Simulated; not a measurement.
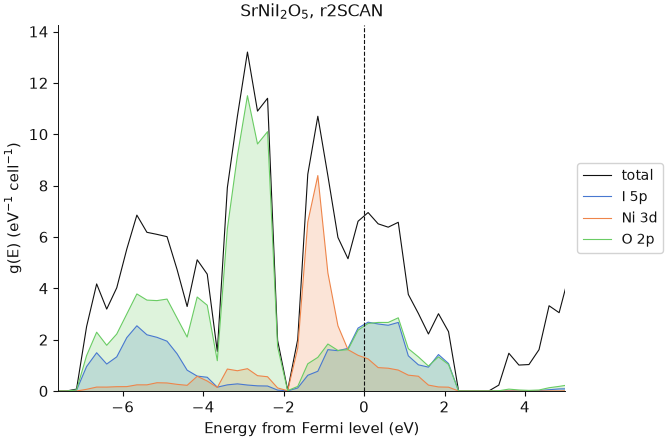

Density of states. Energies are counted from the Fermi level. The partial curves are projected on Löwdin-orthogonalised atomic shells.

System: SrNiI2O5, space group Immm (No. 71), 9 atoms in the cell, a structure borrowed from another compound; a = 6.19 Å, b = 3.99 Å, c = 7.11 Å, α = 73.67°, β = 64.18°, γ = 90.00°.

Method: DFT with r2SCAN, PAW plane waves, no spin polarisation, 6×9×6 k mesh.

> What is the density of states at the Fermi level?

It is a metal. The density of states at the Fermi level is about 6.8 per eV and cell (mean within 0.25 eV), or 0.75 per atom.

> Which states dominate at the Fermi level?

By projected weight, the states within 0.3 eV of the Fermi level are I 5p (40 %), O 2p (40 %) and Ni 3d (20 %).

> Where is the centre of the Ni 3d band?

Over the range shown, the centre of the Ni 3d weight lies 1.3 eV below the Fermi level, and about 85 % of the shell is filled.

The run has no spin polarisation, so a magnetic state may lie lower. The structure was built from a prototype or by substitution, so it need not be a known phase. The atoms aren't at rest in this cell (largest force 1.1 eV/Å), so the relaxed material can differ. The cell is at −12 GPa in this functional.

The run behind this (9 atoms in its input) needed 3.9 min of wall time on one thread (processor not recorded). The program was a development build.
